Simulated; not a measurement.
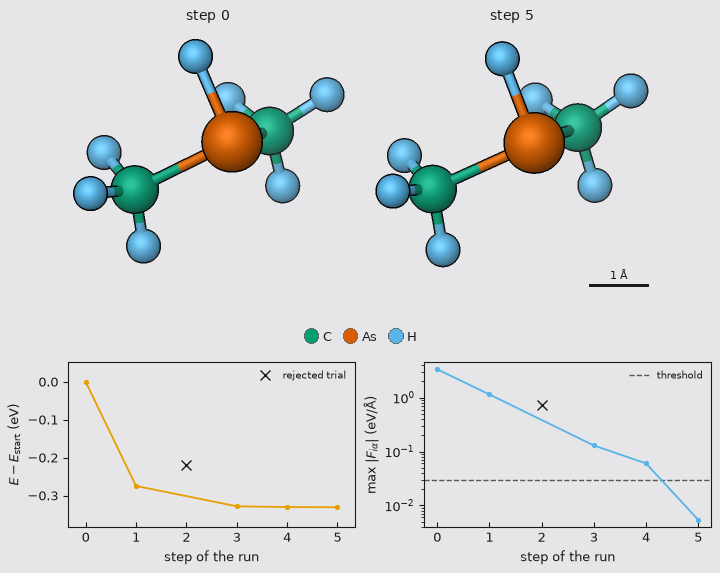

First and last geometry of a relaxation of C$_{2}$H$_{7}$As (coarse preliminary run), with the history of the run. A ball-and-stick model, seen from a free direction.

The start comes from a force field.

Method: RKS PBE-D4/def2-SVP.

The input:
```yaml
crystal:
  periodic: [false, false, false]
  atoms:
    - {symbol: C, position_ang: [-0.959900, 0.670700, -0.750800]}
    - {symbol: As, position_ang: [0.494800, -0.537300, -0.996000]}
    - {symbol: C, position_ang: [0.631300, -0.875500, 0.925600]}
    - {symbol: H, position_ang: [-1.832200, 0.166200, -0.433600]}
    - {symbol: H, position_ang: [-1.222000, 1.205000, -1.748500]}
    - {symbol: H, position_ang: [-0.752200, 1.503300, -0.009000]}
    - {symbol: H, position_ang: [1.585300, 0.617200, -0.957000]}
    - {symbol: H, position_ang: [-0.177700, -1.437000, 1.283400]}
    - {symbol: H, position_ang: [1.590000, -1.447100, 1.171200]}
    - {symbol: H, position_ang: [0.725800, 0.083400, 1.517600]}
basis:
  gaussian: {orbitals: def2-SVP}
hamiltonian: {xc: pbe, dispersion: d4}
relax: {f_tol: 0.03, max_steps: 200}
```

What do the curves and the structures tell?

Answer. It converged. The largest move after the best rigid fit is that of H4, 0.15 Å. Largest moves by element: H 0.15 Å, C 0.11 Å, As 0.05 Å. Among the contacts that change: C1–As2 1.907 → 1.991 Å, C3–H8 1.048 → 1.108 Å, C1–H5 1.162 → 1.108 Å, C1–H4 1.056 → 1.108 Å. Bond angles that change, for instance: H9–C3–H10 104.0° → 109.3°, C1–As2–C3 92.1° → 97.1°, H5–C1–H6 105.4° → 109.3°. Over 4 accepted moves (5 points after the start) the energy falls by 0.331 eV. Largest force component: 3.3 eV/Å at the start, 0.0054 eV/Å at the end. The line search rejected the trial step at point 2 of the run, counted from 0. The run took about 21 core-seconds on a shared host.
